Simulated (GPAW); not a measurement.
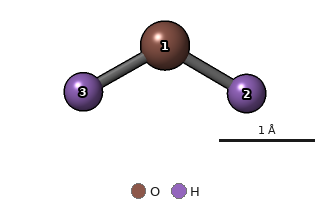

The input geometry (ball-and-stick view, seen at a tilt; atoms are numbered from 1 in the order of the input). Bond lengths as drawn: H–O 1.00 Å.

Run report: H2O (charge +1), convergence calculation

System: H2O, charge +1, multiplicity 2, SMILES [OH2+].
Method: RPBE/plane waves, UKS, scalar-relativistic datasets (GPAW 26.7.0).

The geometry comes from this level: GFN2-xTB.

**Input (run.py)**
```python
import numpy as np
from ase.io import read
from ase.units import Debye
from gpaw import GPAW, PW

molecule = read("run.xyz")
molecule.set_initial_magnetic_moments([1.0, 0.0, 0.0])
molecule.center(vacuum=3.5)

energies, dipoles, levels = [], [], []
for ecut in [200, 300, 400, 500, 600, 700, 800]:
    dft = GPAW(mode=PW(ecut),
               xc="RPBE",
               charge=1,
               occupations={"name": "fermi-dirac", "width": 0.0, "fixmagmom": True},
               maxiter=150,
               symmetry="off",
               txt=None)
    molecule.calc = dft
    energies.append(molecule.get_potential_energy())
    dipoles.append(np.linalg.norm(molecule.get_dipole_moment()) / Debye)
    levels.append(dft.get_homo_lumo())
    print(f'ecut = {ecut}: E = {energies[-1]:.4f} eV, dipole = {dipoles[-1]:.3f} D, HOMO = {levels[-1][0]:.3f} eV, {dft.get_number_of_iterations()} iterations')
```

**File run.xyz**
```
3

O     -0.257730     0.170410    -0.119700
H      0.490020     0.658280     0.340630
H     -0.232290    -0.828700    -0.220940
```

Command:
```bash
python run.py > run.log
```

**Log**
```
ecut = 200: E = 21.7366 eV, dipole = 32.895 D, HOMO = -19.711 eV, 9 iterations
ecut = 300: E = 5.9386 eV, dipole = 33.001 D, HOMO = -19.931 eV, 9 iterations
ecut = 400: E = 0.3639 eV, dipole = 33.033 D, HOMO = -19.998 eV, 10 iterations
ecut = 500: E = -1.0783 eV, dipole = 33.039 D, HOMO = -20.008 eV, 10 iterations
ecut = 600: E = -1.4269 eV, dipole = 33.041 D, HOMO = -20.015 eV, 10 iterations
ecut = 700: E = -1.5004 eV, dipole = 33.041 D, HOMO = -20.018 eV, 10 iterations
ecut = 800: E = -1.5129 eV, dipole = 33.041 D, HOMO = -20.019 eV, 10 iterations
```

**Results in brief**

| quantity | value |
| --- | --- |
| outcome | converged |
| hardware | 1 thread of Arm Neoverse V1, 24 GiB of memory available, shared host |
| wall time | 37 s |
| peak memory | 0.72 GiB |
